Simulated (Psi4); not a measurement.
# HNO3 (SMILES O=NOO) at wB97X/6-311+G(d,p)

Aim: the vertical ionisation energy of HNO3 at wB97X/6-311+G**, from 2 runs. 

Program for the calculation: Psi4 1.11.

1 further run of the same task is left out (set aside as unsound or not needed).

**1. Starting point**

HNO3: 5 atoms, total charge 0, spin state singlet. As SMILES, `O=NOO`. The coordinates come from a PBE0-D4/def2-TZVP relaxation. This is one conformer, not always the lowest.

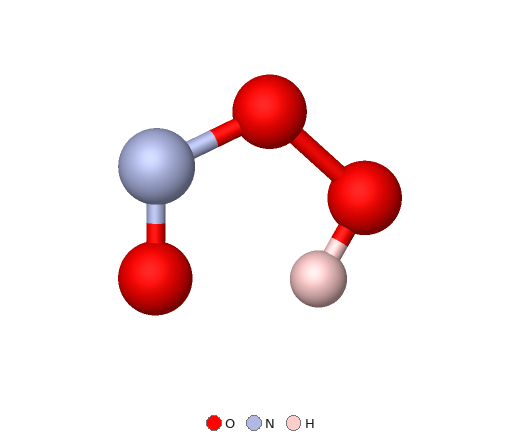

Viewed from a chosen angle; oxygen red, nitrogen light blue, hydrogen pink.

**2. Energy and forces at wB97X/6-311+G(d,p)**

Input file job.in:

```
memory 2200 MB

molecule mol {
  O      0.136350    -0.835310     0.979060
  N     -0.871770    -0.628300     0.400790
  O     -0.775090     0.288530    -0.589000
  O      0.508600     0.826880    -0.747550
  H      1.001920     0.348200    -0.043280
  symmetry c1
  no_reorient
  no_com
}

set {
  basis 6-311+G**
  puream true
  e_convergence 1e-09
  d_convergence 1e-08
  scf_type pk
  dft_radial_points 99
  dft_spherical_points 590
}

e_tot, wfn = gradient("wb97x", return_wfn=True)
```

On the command line:

```sh
$ psi4 -n 1 job.in job.out
```

job.out:

```text
[...]
  Running in c1 symmetry.
[...]
  Nuclear repulsion =  124.505206358298807
[...]
  Multiplicity = 1
[...]
  Nalpha       = 16
  Nbeta        = 16
[...]
    Number of basis functions: 94
[...]
   @RKS iter   1:  -280.73082696175800   -4.51324e-01   6.21235e-03 DIIS/ADIIS
[...]
   @RKS iter  13:  -280.85091261832497   -8.52651e-12   5.99145e-09 DIIS
[...]
    Orbital Energies [Eh]
    ---------------------
    Doubly Occupied:
       1A    -19.361232     2A    -19.308097     3A    -19.300698
       4A    -14.612579     5A     -1.433722     6A     -1.307725
       7A     -1.122086     8A     -0.843635     9A     -0.748638
      10A     -0.683811    11A     -0.677845    12A     -0.563219
      13A     -0.559928    14A     -0.559351    15A     -0.439384
      16A     -0.430239
[...]
  @RKS Final Energy:  -280.85091261832497
   => Energetics <=
    Nuclear Repulsion Energy =            124.5052063582988069
    One-Electron Energy =                -630.9933580011352205
    Two-Electron Energy =                 249.2114302396526568
    DFT Exchange-Correlation Energy =     -23.5741912151412052
    Empirical Dispersion Energy =           0.0000000000000000
    VV10 Nonlocal Energy =                  0.0000000000000000
    Total Energy =                       -280.8509126183249691
[...]
 Multipole Moments:
 ------------------------------------------------------------------------------------
     Multipole            Electronic (a.u.)      Nuclear  (a.u.)        Total (a.u.)
 ------------------------------------------------------------------------------------
 L = 1.  Multiply by 2.5417464519 to convert [e a0] to [Debye]
 Dipole X            :         11.9100110          -11.6059231            0.3040879
 Dipole Y            :          3.3086681           -3.4187035           -0.1100354
 Dipole Z            :          0.4122292           -0.1845696            0.2276597
 Magnitude           :                                                    0.3954822
[...]
  -Total Gradient:
     Atom            X                  Y                   Z
    ------   -----------------  -----------------  -----------------
       1       -0.001282962253     0.000256228512    -0.000730383700
       2        0.004570552770     0.002460727577    -0.001168395011
       3        0.001411696274    -0.000955226508     0.001550800087
       4       -0.002442841785     0.002115001260    -0.003203093679
       5       -0.002255893609    -0.003897831901     0.003574776141
[...]
```

Run time: 14 s. Hardware: 1 thread of AMD EPYC 9B45 (Zen 5), shared host; peak memory 1.1 GiB.

**3. The doublet cation**

Input file hno3.in:

```
memory 2200 mb

molecule {
  1 2
  O      0.25766416    -1.57850713     1.85015526
  N     -1.64740654    -1.18731492     0.75738333
  O     -1.46470782     0.54524268    -1.11304869
  O      0.96111471     1.56257674    -1.41266476
  H      1.89335440     0.65800264    -0.08178735
  units bohr
  symmetry c1
}

set {
  basis 6-311+G**
  reference uks
  puream true
  e_convergence 1e-09
  d_convergence 1e-08
  scf_type pk
  dft_radial_points 99
  dft_spherical_points 590
  maxiter 100
}

energy_value, wavefunction = gradient('wb97x', return_wfn=True)
oeprop(wavefunction, 'WIBERG_LOWDIN_INDICES', 'MULLIKEN_CHARGES', 'DIPOLE')
print_variables()
```

On the command line:

```sh
$ psi4 -i hno3.in -o hno3.out -n 1
```

hno3.out:

```text
[...]
  Running in c1 symmetry.
[...]
  Nuclear repulsion =  124.505206427260205
[...]
  Multiplicity = 2
[...]
  Nalpha       = 16
  Nbeta        = 15
[...]
    Number of basis functions: 94
[...]
   @UKS iter   1:  -280.22134481243745    5.81583e-02   6.83284e-03 DIIS/ADIIS
[...]
   @UKS iter  21:  -280.39714077760772   -9.09495e-13   5.91276e-09 DIIS
[...]
   @S^2 Observed:                7.632918744E-01
[...]
    Orbital Energies [Eh]
    ---------------------
    Alpha Occupied:
       1A    -19.713518     2A    -19.708558     3A    -19.597645
       4A    -14.978372     5A     -1.789095     6A     -1.642442
       7A     -1.437757     8A     -1.170377     9A     -1.100019
      10A     -1.026089    11A     -1.020579    12A     -0.885667
      13A     -0.874267    14A     -0.858493    15A     -0.817183
      16A     -0.721826
    Alpha Virtual:
      17A     -0.357299    18A     -0.212963    19A     -0.111973
      20A     -0.082393    21A     -0.047711    22A     -0.029454
      23A     -0.022499    24A      0.004990    25A      0.055981
[...]
  @UKS Final Energy:  -280.39714077760772
   => Energetics <=
    Nuclear Repulsion Energy =            124.5052064272602053
    One-Electron Energy =                -620.4912846073400488
    Two-Electron Energy =                 238.9283084930561358
    DFT Exchange-Correlation Energy =     -23.3393710905840059
    Empirical Dispersion Energy =           0.0000000000000000
    VV10 Nonlocal Energy =                  0.0000000000000000
    Total Energy =                       -280.3971407776077172
[...]
  -Total Gradient:
     Atom            X                  Y                   Z
    ------   -----------------  -----------------  -----------------
       1        0.055112106662     0.016645425506     0.000407188237
       2       -0.068424688108    -0.037811269583     0.018633332955
       3        0.024109460229     0.026387048535    -0.021149412500
       4        0.005728186638     0.013472543316    -0.013055263315
       5       -0.016540517746    -0.018716914169     0.015184673911
[...]
 Multipole Moments:
 ------------------------------------------------------------------------------------
     Multipole            Electronic (a.u.)      Nuclear  (a.u.)        Total (a.u.)
 ------------------------------------------------------------------------------------
 L = 1.  Multiply by 2.5417464519 to convert [e a0] to [Debye]
 Dipole X            :         -0.9482669            1.1412181            0.1929512
 Dipole Y            :         -0.9018471            0.3893579           -0.5124893
 Dipole Z            :          0.6796988           -0.0412057            0.6384931
 Magnitude           :                                                    0.8411592
[...]
  Mulliken Charges: (a.u.)
   Center  Symbol    Alpha    Beta     Spin     Total
       1     O     4.16992  3.52804  0.64188  0.30204
       2     N     3.58486  3.31915  0.26571  0.09599
       3     O     3.88159  3.80902  0.07257  0.30938
       4     O     4.00869  3.99676  0.01194 -0.00545
       5     H     0.35493  0.34703  0.00791  0.29804
   Total alpha = 16.00000, Total beta = 15.00000, Total charge =  1.00000
  Wiberg Bond Indices using Orthogonal Lowdin Orbitals:
  Total Bond Index:
[...]
```

Wall time 26 s (1 thread of AMD EPYC 9B45 (Zen 5), shared host); peak memory 1.1 GiB.

**4. Summary of results**

At wB97X/6-311+G**:

| quantity | value |
| --- | --- |
| singlet HNO3: total energy | -280.85091 Eh |
| singlet HNO3: dipole moment | 1.01 D |
| singlet HNO3: HOMO energy | -11.71 eV |
| singlet HNO3: LUMO energy | -0.42 eV |
| singlet HNO3: HOMO–LUMO gap | 11.28 eV |
| singlet HNO3: largest force on an atom | 0.296 eV/Å |
| doublet cation: total energy | -280.39714 Eh |
| doublet cation: HOMO energy (highest over α and β) | -19.64 eV |
| doublet cation: LUMO energy (lowest over α and β) | -12.72 eV |
| doublet cation: ⟨S²⟩ | 0.763 |
| doublet cation: largest force on an atom | 4.133 eV/Å |
| vertical ionisation energy (to the doublet cation) | 12.348 eV |

The vertical ionisation energy comes to 12.35 eV (1191 kJ/mol). The largest force (singlet HNO3) is 0.30 eV/Å: the shape isn't a stationary point for this species at this level. −ε(HOMO) before ionisation, 11.71 eV, is 0.64 eV below this ionisation energy.
